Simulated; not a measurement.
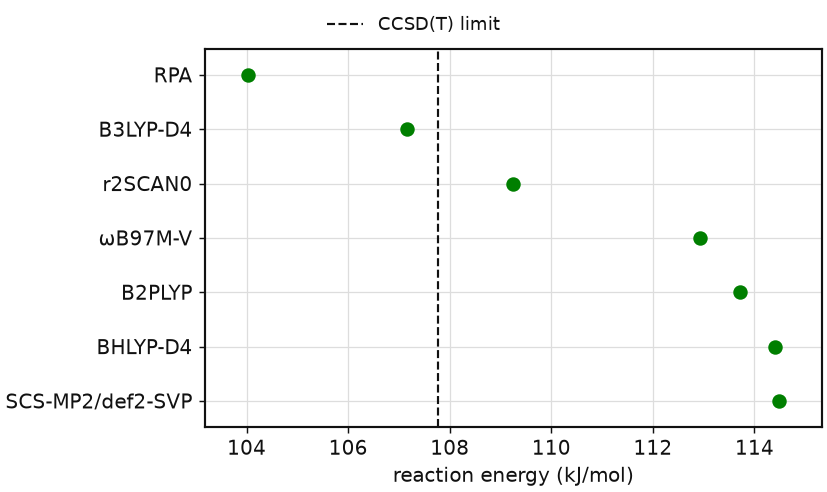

Electronic reaction energy of CH₇BClNSi (BN(C)[SiH2]Cl) + SiH₄ ([SiH4]) → CH₁₀BNSi₂ (BN(C)[SiH2][SiH3]) + HCl (Cl) (SMILES in brackets) at several levels (functionals in def2-TZVPP unless a basis is named), isolated molecules at PBE0-D4 triple-zeta geometries, minima by their frequencies, no zero-point or thermal terms. The line is frozen-core CCSD(T) at the basis limit (MP2 extrapolated from triple and quadruple zeta, plus CCSD(T) less MP2 in a smaller set). RPA and B2PLYP hold a correlation term that converges slowly with the basis, so part of the distance to the limit is basis error. No dispersion term is added to r2SCAN0 and B2PLYP. The distance of SCS-MP2/def2-SVP to the limit includes basis error.

Q: Which level comes closest to the line (CCSD(T) limit), and which misses most?

A: Closest B3LYP-D4 (107.2 kJ/mol), against 107.8 kJ/mol; farthest SCS-MP2/def2-SVP (114.5 kJ/mol).

Q: What do zero-point energy and temperature add?

A: Zero-point change −3.8 kJ/mol; at 298.15 K and 1 bar the CCSD(T) limit plus thermal terms gives an enthalpy of reaction of 106.1 and a free energy of 104.6 kJ/mol (harmonic PBE0-D4 modes, ideal gas).

Caveats: one conformer of each flexible molecule.
